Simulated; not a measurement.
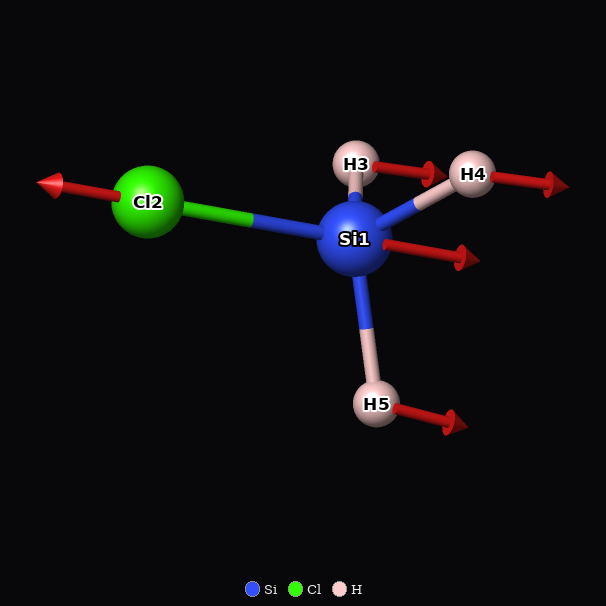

The arrows show one normal mode. Harmonic vibrations computed with RKS PBE0-D4/def2-TZVP at a stationary point of the same level.

Describe the motion.

Mostly Cl–Si stretching.

Estimate its harmonic wavenumber.

552 cm⁻¹; it is mode 1 of 9 counted from the lowest.

Time and hardware: a run of the PBE0-D4/def2-TZVP vibrational analysis behind this (5 atoms in its input) needed 12 s of wall time on 4 threads of Arm Neoverse V1. The host was shared with other jobs. The program was a development build.
